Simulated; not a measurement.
# Amorphous Ga₂O₃: pair distribution functions

Amorphous Ga₂O₃ at 5.30 g/cm³. 130 atoms were melted at 4500 K with the pair potential of Pedone and co-workers (2006) and cooled to 300 K at 100 K/ps; then Ga took the place of Fe. After that the atoms were relaxed with PBE in the fixed cell. The density is an input, not a result. At this density PBE finds a pressure of −3.8 GPa: the cell would rather shrink. g(r) compares the number of pairs at each distance with that of a uniform spread of atoms, here smoothed by 0.09 Å.

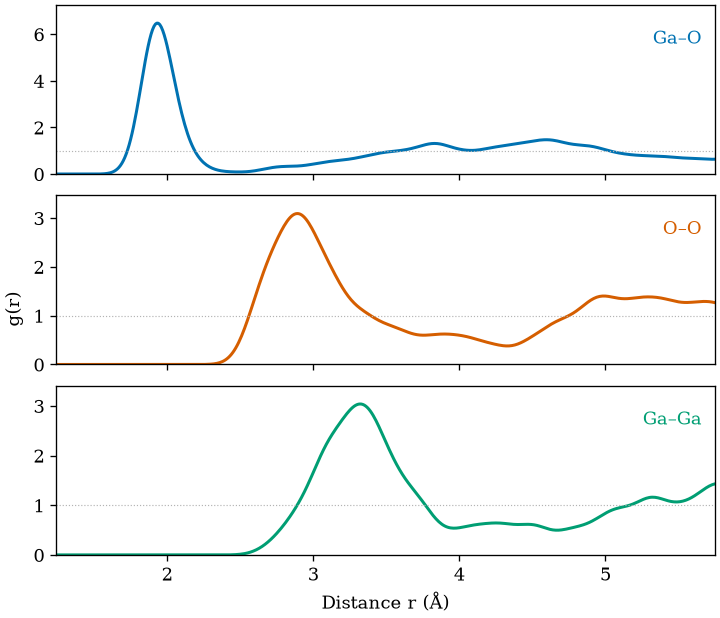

g(r) of Ga–O peaks at 1.9 Å. Counted to 2.5 Å, a Ga atom has 4.8 O neighbours on average, and 0.1 Å less makes that 4.7. The curves end at 5.8 Å, half the width of the periodic box.

Values given without a source come from calculations.

Run time: 10 min on 4 threads of Arm Neoverse V1, shared host (relaxation of atoms, PBE, Ga2O3, 130 atoms, k-mesh 1×1×1, cutoff 420 eV).
